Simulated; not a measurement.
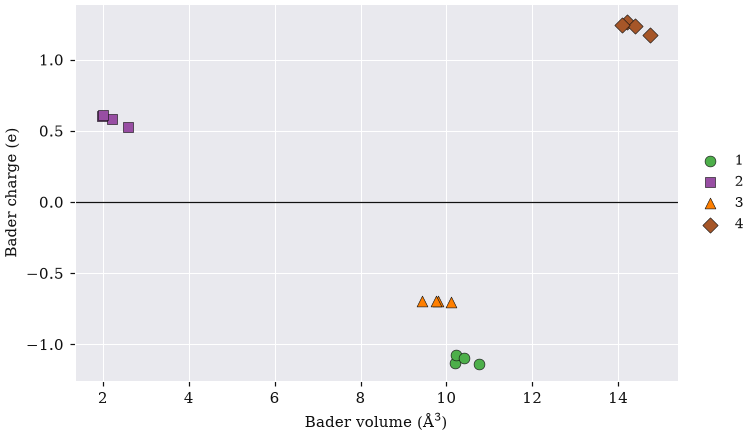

Bader charges of the atoms (positive: electrons lost), against the volumes of their basins.

System: HIrOF, space group P1, 16 atoms in the cell, a cell with substituted atoms.

Method: DFT with a composed functional (r2SCAN exchange, PBEsol correlation), PAW plane waves, no spin polarisation, 2×6×4 k mesh, 500 eV cutoff.

Question: Which number is which element?

Answer: 1 is O; 2 is H; 3 is F; 4 is Ir. The Bader charges are Ir from +1.17 to +1.27 e, H from +0.53 to +0.61 e, F −0.70 e and O from −1.14 to −1.08 e.

The structure was built from a prototype or by substitution, so it need not be a known phase. The atoms aren't at rest in this cell (largest force 5.0 eV/Å), so the relaxed material can differ. The cell is at 33 GPa in this functional. Spin-orbit coupling is left out, which matters for Ir.

Timing: the run behind this (16 atoms in its input) took 5.7 min on one thread (processor not recorded). The program was a development build.
